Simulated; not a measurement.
# Band structure of SbI₃ monolayer

SbI₃ monolayer; a = 7.227 Å in the plane. The bands below were calculated with the PBEsol functional (a plane-wave cutoff of 420 eV and 12 × 12 × 1 k-points). Zero is the top of the valence band.

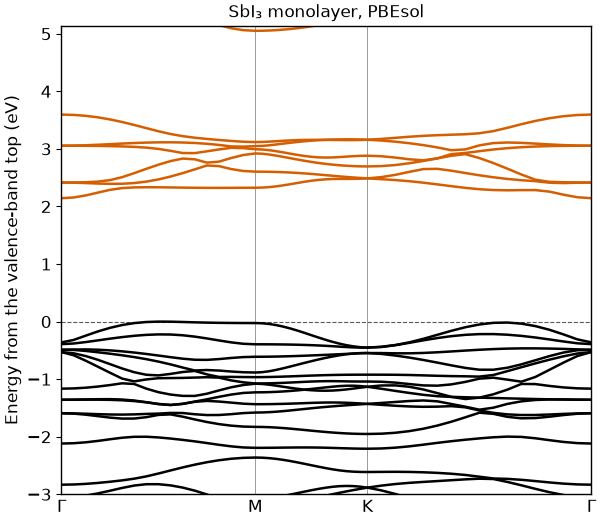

On the lines shown, the highest filled state is between Γ and M (about 50 % of the way from Γ), the lowest empty one at Γ. That makes an indirect gap of 2.14 eV. Vertical transitions start at 2.30 eV, between Γ and K (about 38 % of the way from Γ). The uppermost set of filled bands, 12 in number, spans 2.2 eV on these lines. Gaps from PBEsol tend to fall short of measured ones, often by a third or more. Spin–orbit coupling is left out.

| point | highest filled (eV) | lowest empty (eV) | difference (eV) |
| --- | --- | --- | --- |
| Γ | −0.36 | 2.14 | 2.50 |
| M | −0.03 | 2.33 | 2.35 |
| K | −0.45 | 2.49 | 2.94 |

The run (SCF, bands and DOS, PBEsol-D3(BJ), SbI3, 8 atoms, k-mesh 12×12×1, cutoff 420 eV) took 1.7 min on 4 threads of Arm Neoverse V2, shared host.
